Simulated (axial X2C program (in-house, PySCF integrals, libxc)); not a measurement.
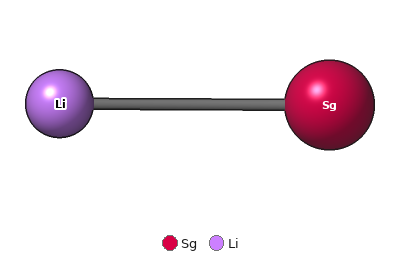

**Figure 1.** The molecule at the reference distance of 2.852 Å.

**Run report: SgLi⁺, relativistic diatomic calculation**

- system: SgLi⁺, single determinant with Ω = 0.
- method: PBE0, two-component X2C with atomic mean-field Coulomb and Gaunt terms, Sg dyall-cv3z, Li dyall-cv3z (cores contracted) (axial X2C program (in-house, PySCF integrals, libxc))

Results in brief:

- outcome: converged
- bond length rₑ: 2.849 Å
- ωₑ: 277.0 cm⁻¹
- energy at the minimum: −40674.10949 hartree
- depth below the fragments: 0.88 eV
- hardware: 1 thread of AMD EPYC (Zen 5), 24 GiB of memory available, shared host
- wall time: 9.9 s
- peak memory: 0.56 GiB

Notes:

To bear in mind: 9 of the 10 points asked for were kept.

Input file:
```
{"zs": [106, 3], "q": 1, "bas": ["dyall-cv3z", "dyall-cv3z"], "levels": ["PBE0", "HF", "PBEsol"], "cc": true, "r0": 2.76, "thr": -1.0, "nmax": 90, "npts": 10, "nst": 2, "ntry": 6}
```

The line is the task of a batch: nuclear charges, charge, bases, the levels to run, a first guess of the distance and further settings. This report covers PBE0 with spin-orbit coupling. The log is that of the reference distance 2.852 Å, started from orbitals converged before.

The run was one of a batch that the task file lists, launched with:
```bash
python <driver script> task.json out
```

Output:
```
two-component X2C + atomic mean field  PBE0
basis functions 263  fitting functions 1127  grid points 5084
iter        total energy     max residual
   1     -40674.109488768     7.17e-06
   2     -40674.109488768     8.72e-06
converged
one-electron -54911.38231667  Coulomb 14873.94811913  exact exchange -158.00268855  xc functional -486.70518657  nuclear repulsion 59.00363011  atomic mean-field constant -50.97104622
```

The points of the curve:

| R (Å) | E (hartree) | dipole (D; origin at the first atom, positive when the second is positive) | highest filled (eV) | lowest empty (eV) |
| --- | --- | --- | --- | --- |
| 2.481 | −40674.102380 | 6.84 | −10.72 | −7.24 |
| 2.595 | −40674.106508 | 7.38 | −10.57 | −7.13 |
| 2.681 | −40674.108295 | 7.79 | −10.47 | −7.06 |
| 2.766 | −40674.109234 | 8.21 | −10.38 | −6.99 |
| 2.852 | −40674.109489 | 8.65 | −10.28 | −6.94 |
| 2.952 | −40674.109154 | 9.16 | −10.18 | −6.88 |
| 3.052 | −40674.108310 | 9.69 | −10.07 | −6.82 |
| 3.180 | −40674.106714 | 10.38 | −9.94 | −6.76 |
| 3.337 | −40674.104321 | 11.25 | −9.79 | −6.69 |

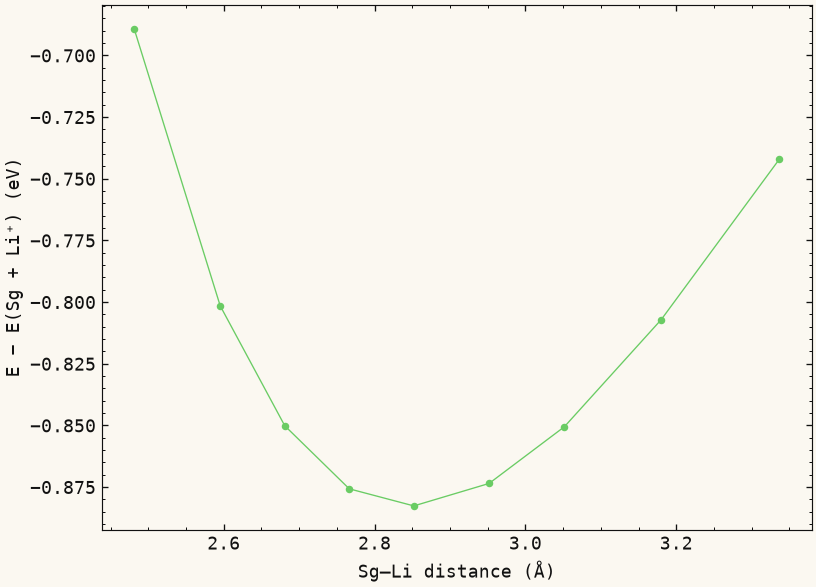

**Figure 2.** Energy at 9 bond lengths, for one set of occupations held fixed; the line joins the points. A polynomial of degree 6 through 9 points gives rₑ = 2.849 Å, ωₑ = 277.0 cm⁻¹, ωₑxₑ = 2.7 cm⁻¹ and Bₑ = 0.3038 cm⁻¹. The minimum lies 0.88 eV below Sg + Li⁺, each computed as one determinant at the same level.

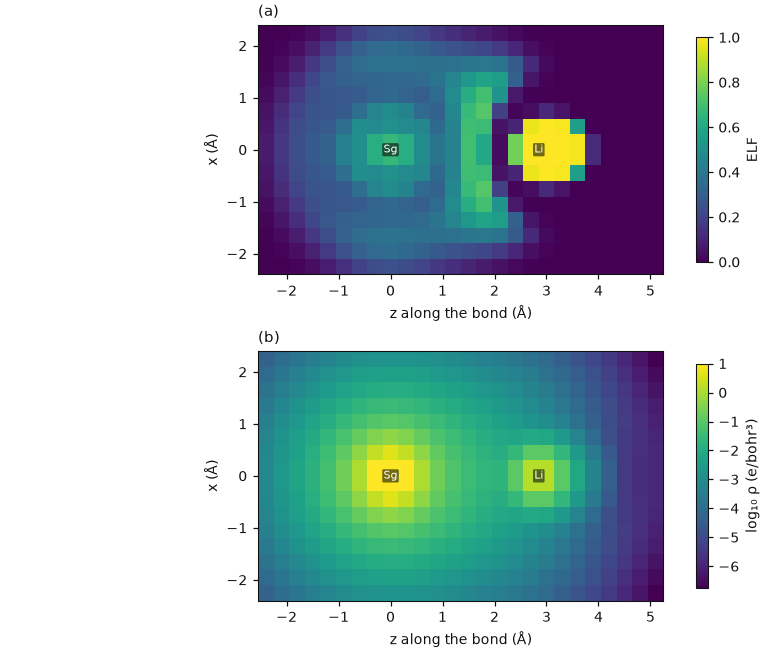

**Figure 3.** (a) electron localisation function; (b) electron density on a logarithmic scale, in a plane that holds the axis, at 2.85 Å, on points 0.3 Å apart (one half computed, the other mirrored); the structure near the nuclei is finer than these points.

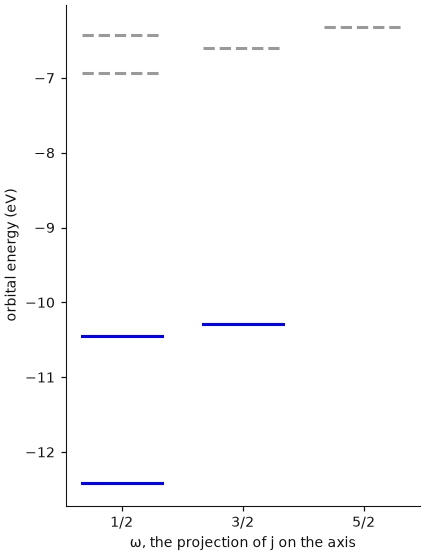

**Figure 4.** Orbital energies near the frontier at 2.85 Å, filled (solid) and empty (dashed); the Kramers partners at −ω are degenerate and not drawn. The highest filled spinor (3/2; 99 % Sg d) lies at −10.28 eV, the lowest empty one (1/2; 62 % Sg d, 19 % Sg p) at −6.94 eV.
